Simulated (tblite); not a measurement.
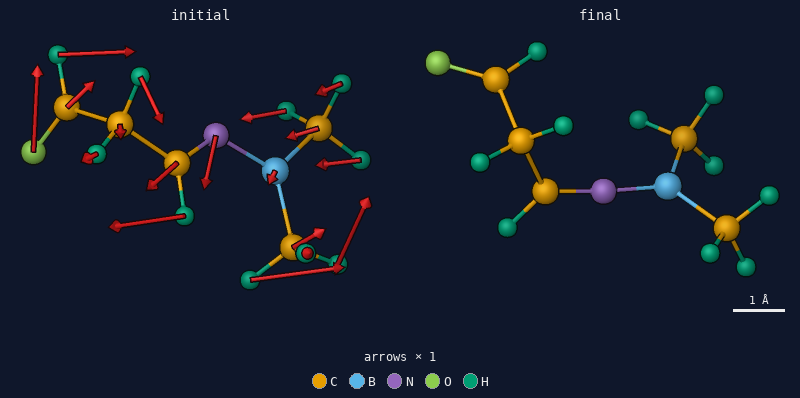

The structure of C₅H₁₀BNO before (left) and after (right) a relaxation, at one scale. The red arrows give the displacements, at their true length.

Style: ball-and-stick. Shown at a tilt.

Theory: GFN2-xTB geometry optimisation, gas phase in tblite 0.8.0. 

Describe what moved and what it gained.

Answer. The largest move after the best rigid fit is that of an H atom, 2.00 Å. Largest moves by element: H 2.00 Å, O 1.84 Å, N 1.14 Å, C 1.00 Å, B 0.35 Å. Near-neighbour distances that change, for instance: B–N 1.522 → 1.346 Å, C–N 1.275 → 1.239 Å, C–H 1.117 → 1.090 Å, C–C 1.492 → 1.513 Å. Bond angles that change, for instance: B–N–C 124.7° → 175.0°, C–C–H 120.0° → 112.9°, C–C–O 120.7° → 125.2°. Among other motions, groups turn about B–C by about 50°, B–C by about 50°, C–C by about 45°. The energy falls by 27.1 kcal/mol in 212 geometry steps.

Run time: the GFN2-xTB geometry optimisation behind this (18 atoms in its input) needed 4.1 s on one thread of Intel Xeon at 2.5 GHz, with a peak memory of 0.18 GiB. The host was shared with other jobs, which can slow a run.
